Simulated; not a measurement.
# Bands of GaN along high-symmetry lines

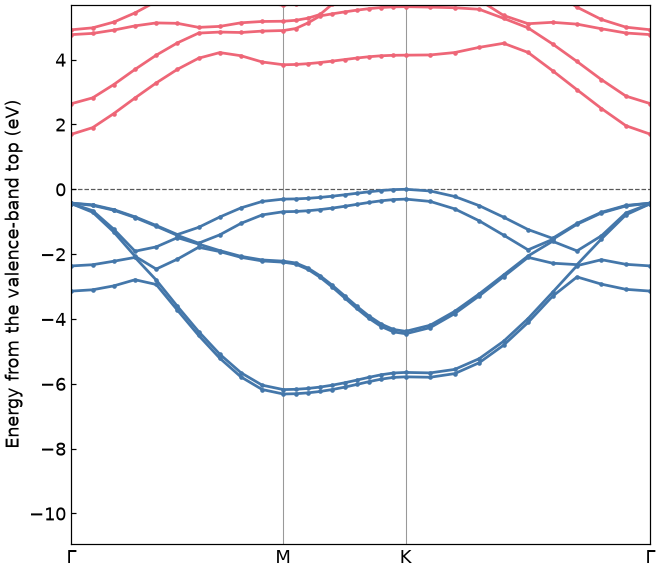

Two layers of GaN, with a = 3.204 Å in the plane. The plot shows bands taken from a PBE calculation by the program (a plane-wave cutoff of 420 eV and 9 × 9 × 1 k-points). Dots are the computed points. Zero is the top of the valence band.

Along this path the valence-band top lies at K and the conduction-band bottom at Γ. That makes an indirect gap of 1.70 eV. Vertical transitions start at 2.12 eV, at Γ. The top valence bands (6 of them) reach down to −6.3 eV. PBE as a rule gives too small a gap, so the measured one is probably larger.

The run (SCF and bands, PBE, GaN, 4 atoms, k-mesh 9×9×1, cutoff 420 eV) took 8.3 s on 4 threads of Arm Neoverse N1, shared host.
